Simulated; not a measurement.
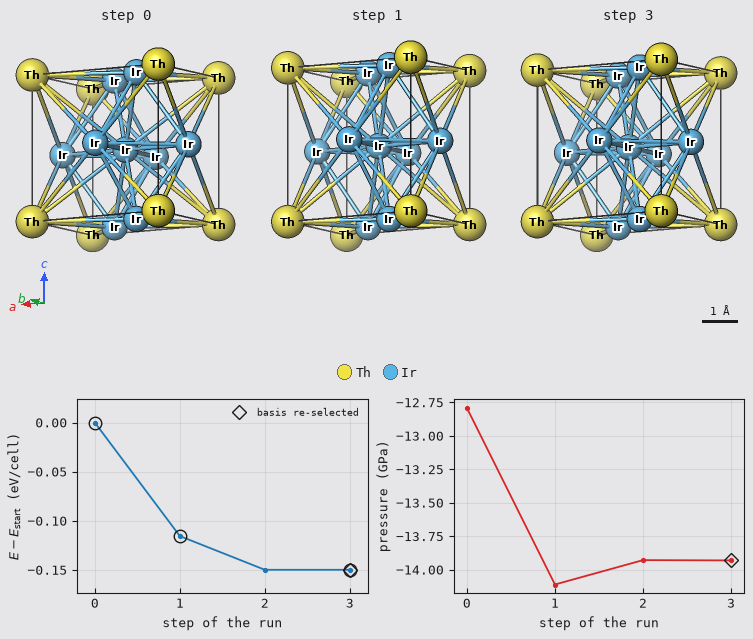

Frames of a relaxation of a crystal of ThIr₅ (built on the CaCu5 type) (coarse preliminary run), marked on the history of the run. A ball-and-stick model of the cell of the calculation, seen from a free direction.

These are results of an electronic-structure code, DFT PBE, scalar-relativistic, plane waves, PAW, not measurements.

The input:
```yaml
crystal:
  lattice:
    - [5.5530942912, 1.0e-10, 0.0]
    - [-2.7765471457, 4.8091207257, 0.0]
    - [0.0, 0.0, 4.2976121036]
  atoms:
    - { symbol: Th, position: [0.0, 0.0, 0.0] }
    - { symbol: Ir, position: [0.3333333333, 0.6666666667, 0.0] }
    - { symbol: Ir, position: [0.6666666667, 0.3333333333, 0.0] }
    - { symbol: Ir, position: [0.5, 0.0, 0.5] }
    - { symbol: Ir, position: [0.5, 0.5, 0.5] }
    - { symbol: Ir, position: [0.0, 0.5, 0.5] }
basis:
  ecutwfc: 420
  ecutrho_ratio: 4
kpoints:
  mp_grid: { grid: [4, 4, 4] }
hamiltonian:
  xc: pbe
scf:
  occupations: { method: gaussian, width: 0.05 }
output:
  forces: true
  stress: true
  eigenvalues: true
relax:
  f_tol: 0.04
  max_steps: 40
  cell: { stress_tol: 0.4, fix: [volume] }
```

Launched with:
```bash
dft run input.yaml --threads 8 --pin off --max-ram 12288MiB --backend cpu --events-out ev --progress --plain --runs-dir out
```

### What happens along the run?

No atom moves by more than 0.005 Å relative to the cell. The drawn cell changes at constant volume: a = b 5.553 → 5.462 Å (−1.6 %), c 4.298 → 4.442 Å (+3.4 %). Some distances before and after: Th1–Ir2 3.206 → 3.153 Å, Ir4–Ir5 2.777 → 2.731 Å, Ir2–Ir4 2.681 → 2.724 Å, Th1–Ir4 3.511 → 3.520 Å. The space group stays P6/mmm (No. 191). Over 2 accepted moves (3 points after the start) the energy falls by 0.150 eV per cell of the calculation. All forces vanish by symmetry, so only the cell relaxes. Pressure: −12.79 GPa at the start and −13.93 GPa at the end. At 1 point the geometry stayed and the basis and grid were re-selected for the new cell (energy shift of less than 0.05 meV per cell of the calculation at most each time). The run took about 18 core-seconds on a shared host. From step 0 to 1: energy −0.115 eV per cell of the calculation. From step 1 to 3: energy −34.3 meV per cell of the calculation.
